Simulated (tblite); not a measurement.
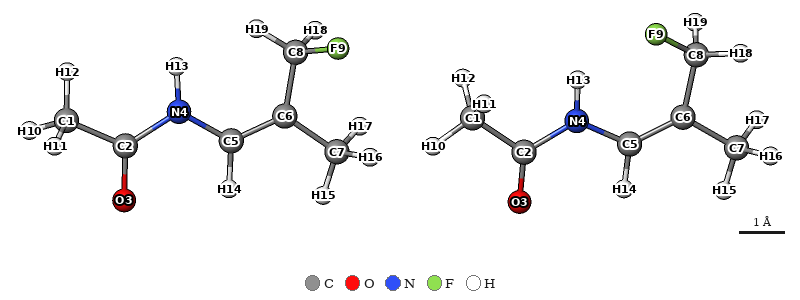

Two geometries of C$_{6}$H$_{10}$FNO, drawn at one scale. One is the start of a relaxation, the other its converged end. A ball-and-stick model, seen at a tilt.

Computed with GFN2-xTB geometry optimisation, gas phase in tblite 0.8.0. 

Q: Which of the two is the end point?

A: The right one is the relaxed one. The energy falls by 16.7 kcal/mol in 166 geometry steps. The largest move after the best rigid fit is that of F9, 1.85 Å. By element the largest moves are F 1.85 Å, H 1.69 Å, O 0.23 Å, N 0.21 Å, C 0.18 Å. Near-neighbour distances that change, for instance: C2–O3 1.267 → 1.210 Å, C2–N4 1.419 → 1.367 Å, N4–H13 1.050 → 1.009 Å, C1–H11 1.126 → 1.088 Å. Bond angles that change, for instance: C1–C2–N4 123.2° → 112.9°, C1–C2–O3 115.3° → 124.2°, N4–C5–H14 119.4° → 112.2°. Groups turn about C6–C8 by about 95°, C1–C2 by about 55°. Cost: 1.1 s on 1 thread of Arm Neoverse V1, on a shared host.
